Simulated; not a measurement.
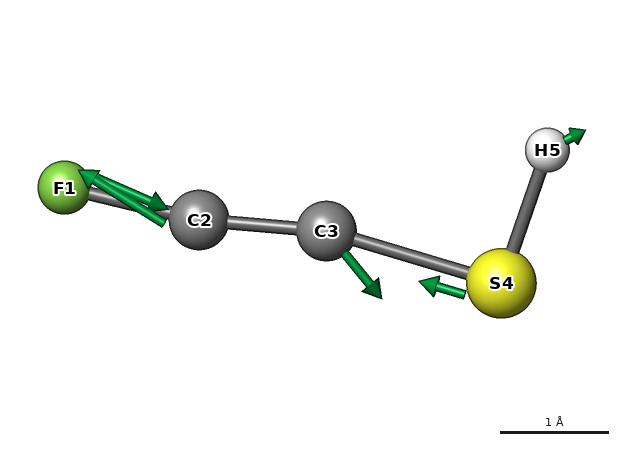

Arrows show the forces on the atoms, 0.7 Å of arrow for 1 eV/Å; forces under a tenth of the largest aren't drawn. Level of theory: PBE0-D4/def2-TZVPP.

On which atom is the force largest, and how large is it?

On C2: 1.36 eV/Å.

Along which bond is the force strongest?

F1–C2, now 1.293 Å: the forces pull its atoms together, so a first step downhill shortens it.

List the force components in the frame of the picture (x right, y up, z towards the viewer), in eV/Å.

| atom | Fx | Fy | Fz |
| --- | --- | --- | --- |
| F1 | 0.98 | −0.43 | 0.10 |
| C2 | −1.15 | 0.72 | −0.10 |
| C3 | 0.51 | −0.63 | −0.01 |
| S4 | −0.62 | 0.19 | −0.07 |
| H5 | 0.29 | 0.15 | 0.07 |

Time and hardware: the PBE0-D4/def2-TZVPP run behind this (5 atoms in its input) took 1.2 s (wall time) on 4 threads (processor not recorded). The program was a development build.
